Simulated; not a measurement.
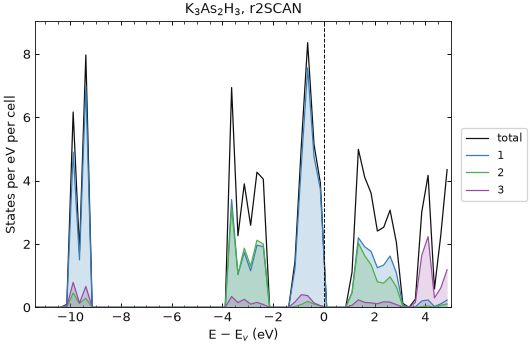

Density of states. Energies are counted from the top of the valence band. The partial curves are projected on Löwdin-orthogonalised atomic shells.

The material is K₃As₂H₃, space group P1, 8 atoms in the cell, a cell with substituted atoms; a = 5.36 Å, b = 5.65 Å, c = 7.43 Å, α = 67.68°, β = 92.51°, γ = 62.17°.

Level of theory: DFT with r2SCAN, PAW plane waves, no spin polarisation, 4×4×3 k mesh.

Question: Assign each number in the legend. The candidates: As, H, K.

Answer: 1 is As; 2 is H; 3 is K.

Question: Metal or insulator, going by the density of states?

Answer: There is a gap; over the k points computed it is 1.04 eV.

The structure was built from a prototype or by substitution, so it need not be a known phase. The atoms aren't at rest in this cell (largest force 2.8 eV/Å), so the relaxed material can differ.

Time and hardware: the run behind this (8 atoms in its input) took 80 s (wall time) on 2 threads (processor not recorded). Command: `dft run input.yaml --threads 2 --pin off --max-ram 2560MiB --backend cpu --events-out ev --progress --plain --runs-dir out`. The program was a development build.
